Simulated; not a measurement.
# Band extrema and thermoelectric coefficients of InAs

Aim: where do the bands of InAs have their extrema, how heavy are electrons and holes, and what Seebeck coefficient follows?

Method: DFT r2SCAN, scalar-relativistic, plane waves, PAW; PAW set soft_1.

## (1) Starting point

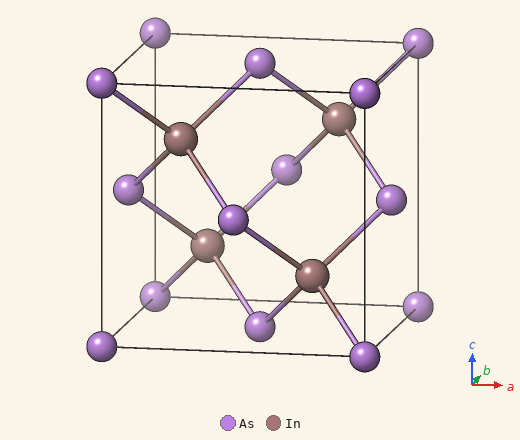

The cell as given, slightly off an axis (arsenic purple, indium brown). This picture shows the conventional cell, with its axes. Bonds to atoms that aren't drawn are left out. Some periodic images of atoms are drawn too.

As a file:

```cif
data_structure
_symmetry_space_group_name_H-M 'P 1'
_symmetry_Int_Tables_number 1
_cell_length_a 4.2837
_cell_length_b 4.2837
_cell_length_c 4.2837
_cell_angle_alpha 60.000
_cell_angle_beta 60.000
_cell_angle_gamma 60.000
_cell_volume 55.58
loop_
_atom_site_label
_atom_site_type_symbol
_atom_site_fract_x
_atom_site_fract_y
_atom_site_fract_z
_atom_site_occupancy
As1 As 0.00000 0.00000 0.00000 1
In2 In 0.25000 0.25000 0.25000 1
```

## (2) A first look on a coarse mesh

A coarse mesh with broad smearing shows cheaply whether there is a gap and how far the cell is from rest. The later settings follow from it.

input.yaml

```yaml
crystal:
  lattice:
    - [0.0, 3.029, 3.029]
    - [3.029, 0.0, 3.029]
    - [3.029, 3.029, 0.0]
  atoms:
    - { symbol: As, position: [0.0, 0.0, 0.0] }
    - { symbol: In, position: [0.25, 0.25, 0.25] }
kpoints:
  mp_grid: { grid: [6, 6, 6] }
hamiltonian:
  xc: r2scan
  pseudopotentials: { kind: paw, paw: { folder: soft_1 } }
scf:
  occupations: { method: gaussian, width: 0.1 }
output:
  forces: true
  stress: true
  eigenvalues: true
```

Command:

```console
> dft run input.yaml --threads 4 --pin off --max-ram 9216MiB --backend cpu --events-out ev --progress --plain --runs-dir out
```

Numbers of over 12 decimals in the logs are rounded to 6 here.

The log of the run:

```text
Engine: dft, x86_64-unknown-linux-gnu
Pseudopotentials: kind: paw
Pseudopotential: As, paw, valence charge 15, recommended cutoff 500 eV (meta_gga), soft_1/As.paw
Pseudopotential: In, paw, valence charge 13, recommended cutoff 500 eV (meta_gga), soft_1/In.paw
Functional definition: r2SCAN
  parameter k0 = 0.174
  parameter k1 = 0.065
  parameter a1 = 4.9479
  exchange = r2scan_x(k0 = k0, k1 = k1, a1 = a1)
  correlation = r2scan_c
Crystal: 2 atoms, lattice volume = 55.581 Å³
Basis set: ecut = 500 eV, 1411 PW (Γ), exchange–correlation on 128×128×128 points (64 copies of the dense FFT grid, shifted against one another)
Bands: 18, of which v1, the nominal top of the filled ones, is band 14 counted from 1 (13 counted from 0)
Symmetry: 24 space group operations
Space group: F-43m (ITA 216), of the structure as read, at distance tolerance 3.8e-5 Å
k-points: 16 of 216 (time reversal used)
Non-local potential: As, projectors of the file, l = 0: 2, l = 1: 2, l = 2: 3, l = 3: 1
Non-local potential: In, projectors of the file, l = 0: 2, l = 1: 2, l = 2: 2, l = 3: 1
PAW form: soft (Blöchl's): semilocal exchange-correlation on the pseudo side does not see the compensation charge
PAW frozen core: As, regenerated for the run's functional (the file was generated under x = pbe(κ = 0.804, μ = 0.219515), c = pbe(β = 0.066725))
PAW frozen core: In, regenerated for the run's functional (the file was generated under x = pbe(κ = 0.804, μ = 0.219515), c = pbe(β = 0.066725))
PAW one-centre angular grid: As, 590 points (default); XC on 160 Gauss nodes
PAW one-centre angular grid: In, 590 points (default); XC on 160 Gauss nodes
Initial density: superposition of atomic densities (chi_scale 0.1, normalization cell, long waves kept (reshape's long-wave potential 0.00 eV rms))
Initial wavefunctions: pseudopotential atomic-orbital guess
Functional: x = r2scan, c = r2scan; τ floored in thin density (d = 2e-4 eV/Å³)
iter 1 solved again at ethr=1.71e-3 eV; its pass at ethr=3.10e-3 eV (dr2=4.80e-1 eV) is discarded
SCF iter   1: F=—  HF=-10477.216509 eV  |F-HF|=—  |Δ(HF+E_count)|=         —  Δρ=3.27e-2  dr2=4.83e-1  dr2_τ=1.19e-2  ethr=1.71e-3  ⟨swp⟩=1.0  Hψ=1816  notcnv=0
preconditioner: auto → none  [insulator: Δε(μ)=0.149 eV  Ē_g=15.559 eV  σ=0.100 eV  W_gap=0.68  n_scr=14 (ndim 8)  ℏωp=21.1 eV  f_vac=0.009  D(μ)=0.10/eV (n_scr^D=0)  ε∞_Penn≈2.8]
SCF iter   2: F=—  HF=-10477.219775 eV  |F-HF|=—  |Δ(HF+E_count)|=   3.27e-3  Δρ=1.53e-2  dr2=8.76e-2  dr2_τ=1.11e-3  ethr=1.71e-3  ⟨swp⟩=2.2  Hψ=392  notcnv=0
SCF iter   3: F=—  HF=-10477.229416 eV  |F-HF|=—  |Δ(HF+E_count)|=   9.64e-3  Δρ=2.64e-3  dr2=6.34e-3  dr2_τ=1.64e-4  ethr=3.13e-4  ⟨swp⟩=2.0  Hψ=584  notcnv=0
SCF iter   4: F=—  HF=-10477.226559 eV  |F-HF|=—  |Δ(HF+E_count)|=   2.86e-3  Δρ=7.88e-4  dr2=2.09e-4  dr2_τ=6.48e-6  ethr=2.27e-5  ⟨swp⟩=2.0  Hψ=512  notcnv=0
SCF iter   5: F=—  HF=-10477.226585 eV  |F-HF|=—  |Δ(HF+E_count)|=   2.52e-5  Δρ=2.37e-4  dr2=1.04e-5  dr2_τ=4.02e-7  ethr=7.47e-7  ⟨swp⟩=2.0  Hψ=432  notcnv=0
SCF iter   6: F=—  HF=-10477.226590 eV  |F-HF|=—  |Δ(HF+E_count)|=   5.78e-6  Δρ=6.61e-5  dr2=1.05e-6  dr2_τ=3.19e-8  ethr=3.72e-8  ⟨swp⟩=2.0  Hψ=513  notcnv=0
SCF iter   7: F=-10477.226591 eV  HF=-10477.226591 eV  |F-HF|=2.56e-9  |Δ(HF+E_count)|=   3.86e-7  Δρ=3.55e-6  dr2=9.08e-9  dr2_τ=1.29e-10  ethr=3.57e-10  ⟨swp⟩=4.2  Hψ=1520  notcnv=0
SCF 1 converged in 7 iterations: F = -10477.226591 eV  dr2 = 9.08e-9
  greatest PAW one-centre occupation: 0.999 electrons in one spin orbital (limit 2), on the As atom at site 0 (counted from 0), in its partial waves of l = 2
SCF converged after 7 iterations
Free energy (F): -10477.226591 eV
Harris-Foulkes:  -10477.226591 eV  (|F-HF|=2.56e-9)
Internal energy: -10477.226317 eV  (E = F + TS)
E sigma→0 (E₀):  -10477.226454 eV
Entropy (-TS):   -0.000273 eV (-0.137 meV/atom)
Fermi energy:    7.504937 eV
--- Per-component energies (eV) ---
  E_band       = -336.902117
  E_kinetic    = 316.665835
  E_local      = -3487.274071  (includes V_loc(G=0)·N_el)
  E_nonlocal   = -65.644447
  E_hartree    = 1736.847600
  E_xc         = -197.671257
  E_vxc        = -172.930812  (∫ρ·V_xc dr)
  E_paw        = -6261.038519  (= ΣΔE_a)
  E_vpaw       = -412.045125  (= ΣTr[D̂ρ^β])
  E_aug_tail   = -0.000055  (compensation charges beyond the density's cutoff)
  E_vtau       = 10.635172  (kinetic-family band-sum trace: ∫τ·v_τ [+ j·A + Jᵃ·Aᵃ] dr)
  E_ewald      = -2518.619559
  E_core_change = -0.491845  (= ΣΔE_core)
  E_smearing   = -0.000273  (= −TS)
  E_closure    = 0.000000  (closes the sum)
  Σ components = -10477.226591   (vs F -10477.226591, Δ=0.00e0)
--- Forces (eV/Å), atoms counted from 1 ---
  atom   1  As     0.00000000    -0.00000000     0.00000000
  atom   2  In    -0.00000000     0.00000000    -0.00000000
  max |Σ_I F_I| component: 2.15e-16 eV/Å
--- Stress (GPa, compression-positive) ---
        1.502440       0.000000      -0.000000
       -0.000000       1.502440       0.000000
       -0.000000       0.000000       1.502440
  P = ⅓ Tr σ = 1.5024 GPa (15.024 kbar)
--- Band table (eV; the first three rows and the last of 16) ---
  k-point 0: bands = [... 10 lower, -4.8801, 7.3772, 7.3772, 7.3772, 7.5931, 11.6524, 11.6524, 11.6524]
  k-point 1: bands = [... 10 lower, -4.5858, 4.9350, 7.0613, 7.0613, 8.9605, 12.0727, 12.1065, 12.1065]
  k-point 2: bands = [... 10 lower, -3.8570, 2.6000, 6.5720, 6.5720, 8.8427, 12.4725, 12.4725, 13.9627]
  k-point 15: bands = [... 10 lower, -2.7572, 1.5793, 4.5148, 4.5848, 10.7817, 11.1486, 14.3006, 14.8402]
```

Elapsed: 2.9 s, on 4 threads of Intel Xeon at 2.50GHz (Skylake/Cascade Lake), shared host; peak memory 0.49 GiB; 8.9 s of CPU time.

This step gave:

| Property | Result |
| --- | --- |
| free energy | -10477.2266 eV |
| energy at zero smearing | -10477.2265 eV |
| pressure | 1.502 GPa |
| energy per atom | -5238.6132 eV |
| volume per atom | 27.79 Å³/atom |
| VBM k | 0, 0, 0 |
| CBM k | 0, 0, 0 |
| gap on the ground-state mesh | 0.2158 eV |
| direct gap on the ground-state mesh | 0.2158 eV |

The cell starts compressed (1.5 GPa), and the mesh shows a gap of 0.22 eV.

## (3) Relaxing the structure

Gaps and masses hang on the geometry, which is therefore relaxed at this level first.

input.yaml, the sections that differ from step 2:

```yaml
kpoints:
  mp_grid: { grid: [8, 8, 8] }
scf:
  occupations: { method: gaussian, width: 0.01 }
relax:
  adjacent_minimum: "off"
  f_tol: 0.005
  max_steps: 80
  cell: { stress_tol: 0.05 }
# crystal, hamiltonian, output: as in step 2
```

The log of the run:

```text
[...]
Crystal: 2 atoms, lattice volume = 55.581 Å³
Basis set: ecut = 500 eV, 1411 PW (Γ), exchange–correlation on 128×128×128 points (64 copies of the dense FFT grid, shifted against one another)
Bands: 18, of which v1, the nominal top of the filled ones, is band 14 counted from 1 (13 counted from 0)
Symmetry: 24 space group operations
[...]
k-points: 29 of 512 (time reversal used)
[...]
SCF iter   7: F=-10477.240027 eV  HF=-10477.240027 eV  |F-HF|=9.99e-10  |Δ(HF+E_count)|=   3.50e-7  Δρ=3.43e-6  dr2=8.50e-9  dr2_τ=1.20e-10  ethr=3.57e-10  ⟨swp⟩=3.0  Hψ=2245  notcnv=0
SCF 1 converged in 7 iterations: F = -10477.240027 eV  dr2 = 8.50e-9
[...]
relax step   1: F+E_penalty+E_count = -10477.24002686 eV  Δ(F+E_penalty+E_count) = +0.000e0 eV  max|allowed force component| = 1.044e-16 eV/Å  Δτ_max = 0.0000 Å  P = +1.497 GPa  Ω = 55.581 Å³  (7 SCF iters, dr2 threshold 1.00e-7 eV, accepted)
Crystal: 2 atoms, lattice volume = 57.552 Å³
Basis set: ecut = 500 eV, 1459 PW (Γ), exchange–correlation on 128×128×128 points (64 copies of the dense FFT grid, shifted against one another)
[...]
SCF iter   6: F=-10477.245068 eV  HF=-10477.245068 eV  |F-HF|=1.44e-8  |Δ(HF+E_count)|=   2.53e-7  Δρ=6.19e-6  dr2=2.58e-8  dr2_τ=3.35e-10  ethr=7.14e-10  ⟨swp⟩=3.4  Hψ=1918  notcnv=0
SCF 2 converged in 6 iterations: F = -10477.245068 eV  dr2 = 2.58e-8
relax step   2: F+E_penalty+E_count = -10477.24506766 eV  Δ(F+E_penalty+E_count) = -5.041e-3 eV  max|allowed force component| = 5.611e-17 eV/Å  Δτ_max = 0.0000 Å  P = -0.585 GPa  Ω = 57.552 Å³  energy of the carried Pulay correction = -1.326e-4 eV  (6 SCF iters, dr2 threshold 2.00e-7 eV, accepted)
Crystal: 2 atoms, lattice volume = 56.984 Å³
[...]
SCF iter   5: F=-10477.246205 eV  HF=-10477.246205 eV  |F-HF|=9.74e-8  |Δ(HF+E_count)|=   5.31e-8  Δρ=1.45e-5  dr2=1.79e-7  dr2_τ=2.41e-9  ethr=7.14e-10  ⟨swp⟩=5.1  Hψ=2339  notcnv=0
SCF 3 converged in 5 iterations: F = -10477.246205 eV  dr2 = 1.79e-7
relax step   3: F+E_penalty+E_count = -10477.24620469 eV  Δ(F+E_penalty+E_count) = -1.137e-3 eV  max|allowed force component| = 3.536e-17 eV/Å  Δτ_max = 0.0000 Å  P = -0.029 GPa  Ω = 56.984 Å³  energy of the carried Pulay correction = -9.486e-5 eV  (5 SCF iters, dr2 threshold 2.00e-7 eV, accepted)
[...]
SCF iter   6: F=-10477.246301 eV  HF=-10477.246301 eV  |F-HF|=5.46e-12  |Δ(HF+E_count)|=  9.04e-10  Δρ=8.73e-8  dr2=6.00e-12  dr2_τ=1.33e-13  ethr=1.00e-12  ⟨swp⟩=4.1  Hψ=2485  notcnv=0
SCF 4 converged in 6 iterations: F = -10477.246301 eV  dr2 = 6.00e-12
relax step   4: F+E_penalty+E_count = -10477.24630096 eV  Δ(F+E_penalty+E_count) = -9.627e-5 eV  max|allowed force component| = 6.276e-17 eV/Å  Δτ_max = 0.0000 Å  P = -0.027 GPa  Ω = 56.984 Å³  stress off target by 2.72e-2 GPa  SCF on the basis re-selected at this cell (its energy is not comparable with the rows above)  (6 SCF iters)
basis re-selected at this cell: Δ(F+E_penalty+E_count) = -9.627e-5 eV, ΔP = +0.001 GPa vs the last step (what re-selecting the basis moved, of the pressure what is left beyond the Pulay correction that the steps carried, after the strain that the cell walked since its last selection, with what the two solves' SCF thresholds leave and, on support functions, any second-order correction that the steps lacked; it is no m [...]
SCF converged after 6 iterations
Free energy (F): -10477.246301 eV
[...]
Internal energy: -10477.246301 eV  (E = F + TS)
E sigma→0 (E₀):  -10477.246301 eV
Fermi energy:    7.088362 eV
[...]
--- Stress (GPa, compression-positive) ---
       -0.027242       0.000000       0.000000
        0.000000      -0.027242       0.000000
        0.000000       0.000000      -0.027242
  P = ⅓ Tr σ = -0.0272 GPa (-0.272 kbar)
--- Band table (eV; the first three rows and the last of 29) ---
  k-point 0: bands = [... 10 lower, -5.0485, 7.0474, 7.0474, 7.0474, 7.1281, 11.3118, 11.3118, 11.3118]
  k-point 1: bands = [... 10 lower, -4.8878, 5.2478, 6.8623, 6.8623, 8.3711, 11.4476, 11.5893, 11.5893]
  k-point 2: bands = [... 10 lower, -4.4491, 3.4020, 6.4917, 6.4917, 8.5761, 12.0239, 12.0239, 12.5387]
  k-point 28: bands = [... 10 lower, -3.0246, 1.3947, 4.1437, 4.2478, 11.5112, 11.6286, 12.4608, 13.5417]
--- Relaxed structure (3 steps of the walk, 3 accepted, 1 SCFs on fresh bases) ---
  F+E_penalty+E_count = -10477.24630096 eV   max|allowed force component| = 6.276e-17 eV/Å   (the final SCF, on the basis selected at the relaxed cell)
  cell:  # Å, volume = 56.9843 Å³
    - [0, 3.054277, 3.054277]
    - [3.054277, 0, 3.054277]
    - [3.054277, 3.054277, 0]
  atoms:
    - { symbol: As, position: [0, 0, 0] }
    - { symbol: In, position: [0.250000, 0.250000, 0.250000] }
```

The job ended after 19 s (4 threads; peak memory 0.54 GiB).

Relaxation path:

```tsv
step	energy less that of the first step (eV)	largest force component (eV/Å)	pressure (GPa)	volume (Å³)
1	0.0000	0.0000	1.50	55.58
2	-0.0050	0.0000	-0.58	57.55
3	-0.0062	0.0000	-0.03	56.98
4*	-0.0063	0.0000	-0.03	56.98
```

Relaxation steps marked * repeat the geometry before them on a plane-wave basis chosen anew for their cell, so energy and pressure can jump there.

The run keeps the 24 symmetry operations that it works with, so distortions that break them were not tested.

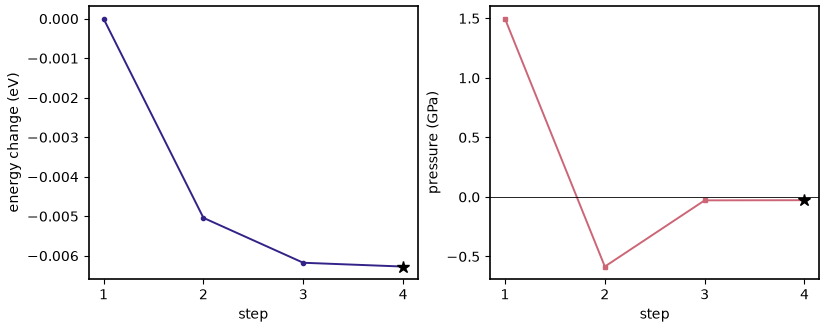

Energy and pressure along the relaxation. Stars mark steps on a basis chosen anew.

```tsv
conventional cell, symmetrised	before	after	change
a (Å)	6.058	6.109	+0.8 %
b (Å)	6.058	6.109	+0.8 %
c (Å)	6.058	6.109	+0.8 %
volume (Å³/atom)	27.79	28.49	+2.5 %
```

The relaxed structure:

```xyz
2
Lattice="0.0000 3.0543 3.0543 3.0543 0.0000 3.0543 3.0543 3.0543 0.0000" Properties=species:S:1:pos:R:3 pbc="T T T"
As    0.0000    0.0000    0.0000
In    1.5271    1.5271    1.5271
```

Numbers from this step:

```yaml
free_energy: -10477.2463 eV
pressure: -0.02724 GPa
energy_per_atom: -5238.6232 eV
volume_per_atom: 28.49 Å³/atom
gap_on_the_ground_state_mesh: 0.08070 eV
direct_gap_on_the_ground_state_mesh: 0.08070 eV
```

The relaxation ends with a pressure of -0.03 GPa.

(Continued in part 2 of 3.)

[Launcher and loader lines and one remark on files are left out of these logs.]

[Logs are printed without paths, hosts, clocks, repeated set-up lines and the standing remarks that a program may print on its own settings, such as how far it seeks lower states.]

[Hosts, paths, dates, database ids (printed as entryN), source tags and the programs' standing remarks are cut or masked in the printed files.]
